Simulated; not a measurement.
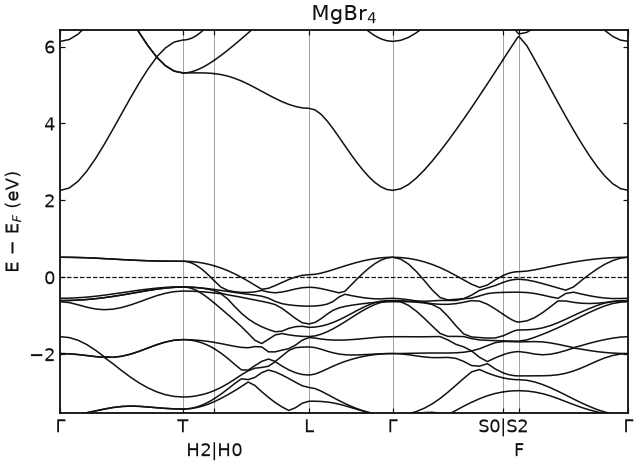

Band structure of MgBr₄, space group R-3m (No. 166), 5 atoms in the cell. Computed with an electronic-structure code: DFT PBE, scalar-relativistic, plane waves, PAW, no spin polarisation, 6×6×6 k mesh, 420 eV cutoff. Energies are counted from the Fermi level.

A metal: 2 bands cross the Fermi level along this path. The last band that the electron count would fill rises to 0.52 eV above the Fermi level at Γ, leaving holes there, and the next band dips to 0.31 eV below it between H0 and L, holding electrons: an overlap of 0.83 eV. At F the nearest levels lie 0.05 eV below and 0.14 eV above the Fermi level.

The structure is an invented one, so it need not be a known or stable phase.

Cost: the PBE single point behind this (5 atoms in its input) took 53 s (wall time) on one thread of Arm Neoverse V1, with a peak memory of 0.49 GiB. The host was shared, and the program was a development build.
